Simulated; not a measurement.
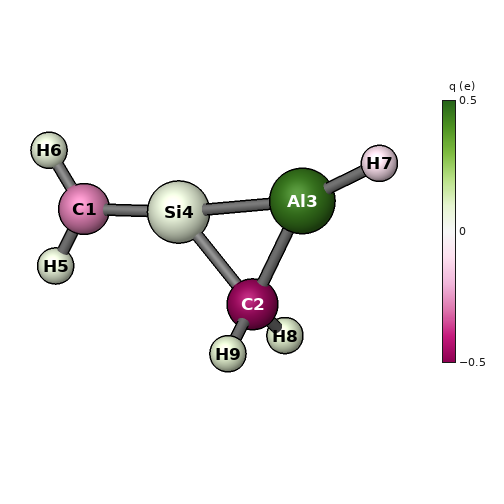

Atoms are coloured by their Mulliken charges. The computed structure is the end point of a PBE-D4/def2-SVP optimisation. No frequency run is at hand to confirm it as a minimum. Method: RKS PBE-D4/def2-SVP.

Give the Mulliken charges atom by atom.

| atom | value (e) |
| --- | --- |
| C1 | −0.28 |
| C2 | −0.47 |
| Al3 | 0.45 |
| Si4 | 0.07 |
| H5 | 0.07 |
| H6 | 0.07 |
| H7 | −0.09 |
| H8 | 0.09 |
| H9 | 0.09 |

Mulliken values depend strongly on the basis set and can even reverse the polarity of a bond.

Run time: the run behind this (9 atoms in its input) took 24 s on 2 threads of Arm Neoverse V1. The host was shared with other jobs. The program was a development build.
